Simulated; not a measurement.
# Band structure of CaI₂

A single layer of CaI₂ with a hexagonal cell, 3.9 Å from its lowest to its highest nuclei; a = 4.377 Å in the plane. The bands below were taken from a PBE calculation with spin–orbit coupling by the program (a plane-wave cutoff of 420 eV and 6 × 6 × 1 k-points). Dots are the computed points. Zero is the top of the valence band.

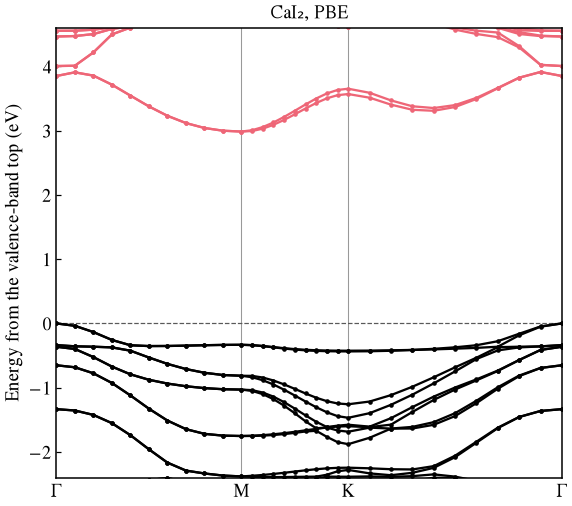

On the lines shown, the highest filled state is at Γ, the lowest empty one at M. That makes an indirect gap of 2.99 eV. Vertical transitions start at 3.32 eV, at M. PBE as a rule gives too small a gap, so the measured one is probably larger.

| point | highest filled (eV) | lowest empty (eV) | difference (eV) |
| --- | --- | --- | --- |
| Γ | 0.00 | 3.85 | 3.85 |
| M | −0.33 | 2.99 | 3.32 |
| K | −0.42 | 3.57 | 4.00 |

Run time: 57 s on 4 threads of Arm Neoverse V1, shared host (SCF and bands, PBE, spin-orbit, CaI2, 3 atoms, k-mesh 6×6×1, cutoff 420 eV).
